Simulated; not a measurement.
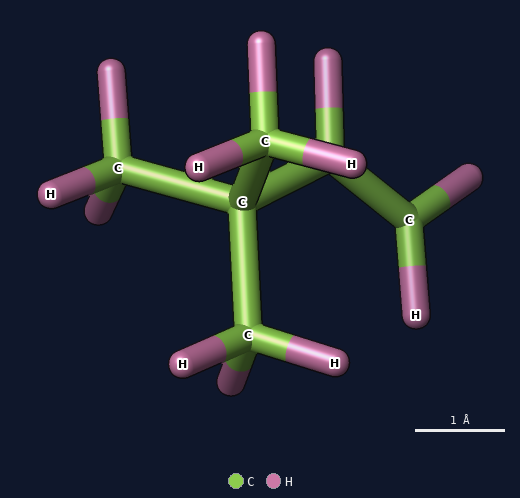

The input geometry (stick view, seen at a tilt). Bond lengths as drawn: C–C 1.33 to 1.53 Å and C–H 1.08 to 1.09 Å.

**C6H12: single-point calculation**

- system: C6H12
- method: PBE/6-31G*, RKS

The geometry comes from this level: PBE0-D4/def2-TZVP.

Input file:
```yaml
crystal:
  periodic: [false, false, false]
  atoms:
    - {symbol: C, position_ang: [1.145910, -1.346510, 1.456160]}
    - {symbol: C, position_ang: [1.095070, -0.302190, 0.641860]}
    - {symbol: C, position_ang: [-0.082800, 0.174140, -0.163670]}
    - {symbol: C, position_ang: [0.315060, 0.164020, -1.642580]}
    - {symbol: C, position_ang: [-0.398360, 1.612510, 0.257140]}
    - {symbol: C, position_ang: [-1.315200, -0.696500, 0.037360]}
    - {symbol: H, position_ang: [2.056890, -1.595640, 1.987900]}
    - {symbol: H, position_ang: [0.290970, -1.991360, 1.625850]}
    - {symbol: H, position_ang: [1.992950, 0.303540, 0.518000]}
    - {symbol: H, position_ang: [1.201620, 0.780100, -1.815670]}
    - {symbol: H, position_ang: [-0.495910, 0.560710, -2.259940]}
    - {symbol: H, position_ang: [0.538340, -0.850810, -1.980120]}
    - {symbol: H, position_ang: [0.472260, 2.260780, 0.125820]}
    - {symbol: H, position_ang: [-1.214080, 2.018210, -0.347990]}
    - {symbol: H, position_ang: [-0.695920, 1.655930, 1.307490]}
    - {symbol: H, position_ang: [-2.145180, -0.316650, -0.563740]}
    - {symbol: H, position_ang: [-1.634010, -0.700950, 1.082640]}
    - {symbol: H, position_ang: [-1.127640, -1.729330, -0.266510]}
basis:
  gaussian:
    orbitals: 6-31G_st_-spherical.json
hamiltonian:
  xc: pbe
accuracy: high
output: {orbitals: {seedname: orbitals}}
```

Run as:
```bash
dft run run.yaml --threads 1 --pin off --max-ram 3480MiB --events-out events.jsonl --progress --plain --runs-dir runs
```

Log:
```
Functional definition: PBE
  name "PBE"
  parameter kappa = 0.804
  parameter beta = 0.06672455060314922
  exchange = pbe_x(kappa = kappa, mu = beta*pi^2/3)
  correlation = pbe_c(beta = beta)
2835 factors; integrals over basis functions are off by at most 3.0e-9 eV
mean field evaluation 1: about -6393.5811 eV, gradient 7.5e1 eV
mean field evaluation 2: about -6377.7738 eV, gradient 1.1e2 eV
mean field evaluation 4: about -6407.8451 eV, gradient 9.4e0 eV
mean field evaluation 8: about -6408.0481 eV, gradient 5.2e-1 eV
mean field evaluation 16: about -6408.0488 eV, gradient 2.5e-5 eV
mean field -6408.04880614 eV, -235.4914500941 hartree, gradient 9.4e-9 eV, S^2 0.000000; 0 other end points of the search recorded, 0 dependent functions left out
reference -6408.04880897 eV, -235.4914501981 hartree; 24, 24 occupied and 84, 84 virtual orbitals, 2835 factors
Total energy: -6408.04880897 eV, -235.4914501981 hartree
```

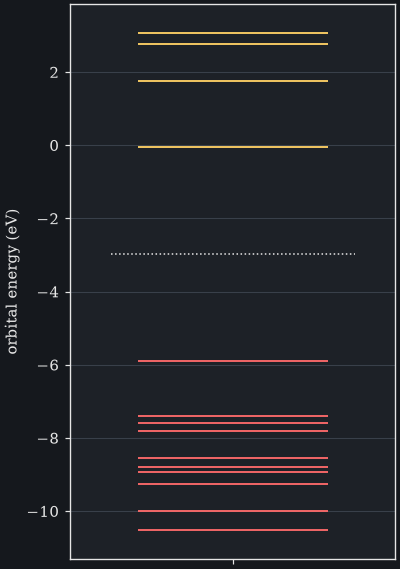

Orbital energies near the frontier; the dotted line parts filled from empty levels, and levels within 0.02 eV of each other stand side by side. Highest filled −5.89 eV, lowest empty −0.05 eV, 5.84 eV apart.

Summary:

| quantity | value |
| --- | --- |
| outcome | converged |
| total energy | −235.491450 hartree |
| basis functions | 108 |
| SCF solution under orbital rotations | stable |
| HOMO | −5.89 eV |
| LUMO | −0.05 eV |
| hardware | 1 thread of AMD EPYC (Zen 5), 16 GiB of memory available, shared host |
| wall time | 5.1 s |
| peak memory | 0.39 GiB |
